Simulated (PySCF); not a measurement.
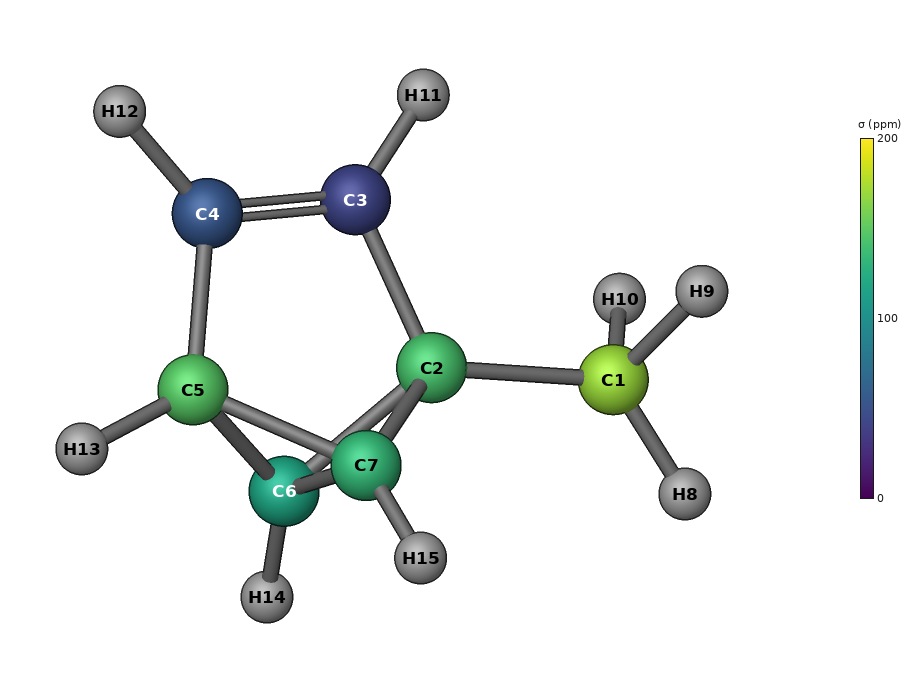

Atoms are coloured by their isotropic NMR shieldings (C only, the others grey). Geometry: a frame of a GFN2-xTB molecular-dynamics simulation, not a minimum. Method: GIAO PBE0/pcSseg-1 NMR shielding, non-relativistic, gas phase (PySCF 2.14.0).

List the isotropic NMR shieldings of the C atoms.

| atom | σ (ppm) |
| --- | --- |
| C1 | 169.9 |
| C2 | 142.5 |
| C3 | 41.6 |
| C4 | 54.2 |
| C5 | 148.2 |
| C6 | 119.3 |
| C7 | 133.6 |

Time and hardware: the PBE0/pcSseg-1 NMR shielding run behind this (15 atoms in its input) took 40 s (wall time) on one thread (processor not recorded).
